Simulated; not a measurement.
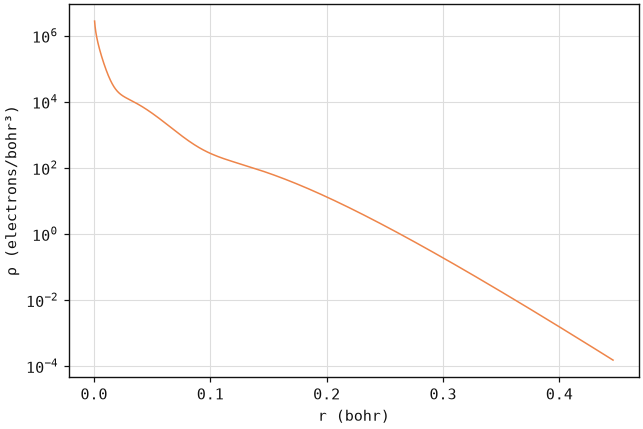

Np with charge +80.75; electrons: [Ne] 3s2 3p0.25. Method: scalar-relativistic Kohn-Sham, PBE, spin-unpolarised, spherical densities, finite nucleus; computed with the in-house radial solver.

```
Z 93
configuration [Ne] 3s2 3p0.25
relativity scalar-relativistic
functional pbe,pbe
spin unpolarised
nucleus finite rms 5.7436 fm
c 137.035999084
```

The plot shows the electron density ρ(r) on a logarithmic scale.

Read the plot.

Answer. The density falls from 2.8×10⁶ electrons/bohr³ at the inner end (r = 0.00054 bohr) to 0.001 at r = 0.409 bohr, a common measure of the size of an atom or ion. The steps in the slope mark the shells; the radial density has its minima at 0.019 bohr.

Cost: the run behind this needed 0.05 s (wall time) on one thread (processor not recorded).
